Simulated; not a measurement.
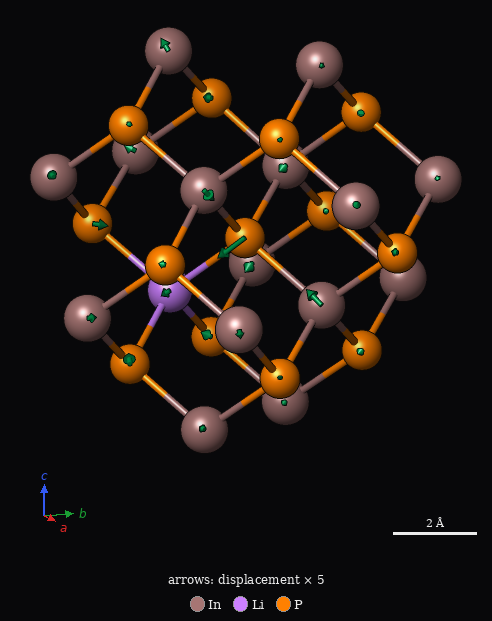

This is a relaxation of a defect cell of composition In30Li2P32. The starting structure is drawn; green arrows show the displacements, magnified 5 times.

Style: ball-and-stick. Shown: the atoms within 5.0 Å of the atom that moves most (axes of the cell of the calculation (origin shifted)), slightly off an axis.

Level of theory: DFT, PBEsol, PAW, plane waves. (plane-wave cutoff 420 eV; k-point mesh 1 × 1 × 1; mesh shifted by (0.25, 0.25, 0.25); no spin polarisation; atoms relaxed in a fixed cell; force threshold 0.03 eV/Å; at most 80 steps)

### Atoms of which element are displaced furthest, and by how much?

Phosphorus: up to 0.19 Å, against 0.13 Å for indium.

### What happened in the run?

Over 3 geometry steps the energy falls by 0.698 eV per cell of the calculation. Largest force component: 1 eV/Å at the start, 0.014 eV/Å at the end. The atom that moves furthest is a P atom (0.19 Å along [−1 −1 −1]). Largest moves by element: P 0.19 Å, In 0.13 Å, Li 0.06 Å. The lattice vectors keep their values. Some distances before and after: Li–P 2.530 → 2.403 Å, Li–P 2.570 → 2.467 Å, Li–P 2.547 → 2.466 Å, In–P 2.498 → 2.556 Å. Bond angles that change, for instance: P–In–P 109.6° → 115.5°, P–In–P 109.8° → 115.5°, In–P–In 109.1° → 104.5°. The run took 6.7 s on 1 × NVIDIA GB300 Max-Q with 8 threads of Arm Neoverse-V2, peak memory 2 GiB.
